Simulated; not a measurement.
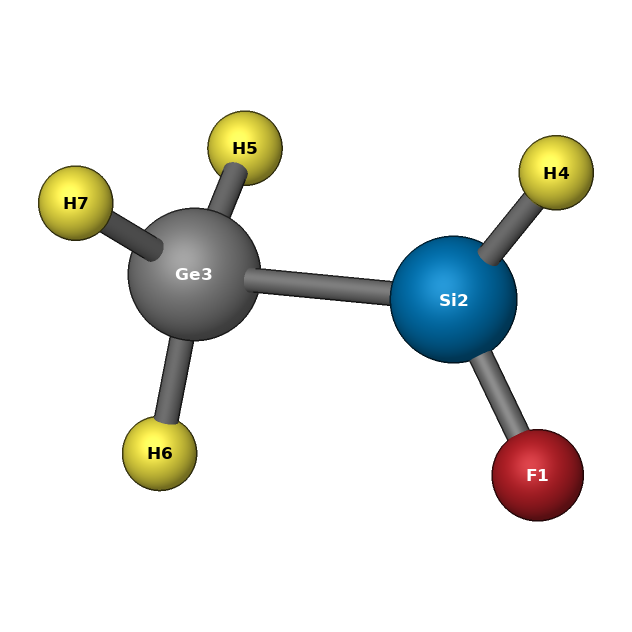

The questions are on Mulliken charges. The species has charge +1 and is a spin singlet. Computed geometry: PBE0-D4/def2-TZVP optimisation. No frequency run is at hand to confirm it as a minimum. Level of theory: RKS PBE0-D4/def2-TZVP.

List the Mulliken charges.

| atom | value (e) |
| --- | --- |
| F1 | −0.16 |
| Si2 | 0.68 |
| Ge3 | −0.06 |
| H4 | 0.12 |
| H5 | 0.14 |
| H6 | 0.14 |
| H7 | 0.14 |

Mulliken values depend strongly on the basis set and can even reverse the polarity of a bond.

Timing: the PBE0-D4/def2-TZVP relaxation behind this (7 atoms in its input) took 40 s (wall time) on 2 threads of Arm Neoverse N1. The host was shared with other jobs. The program was a development build.
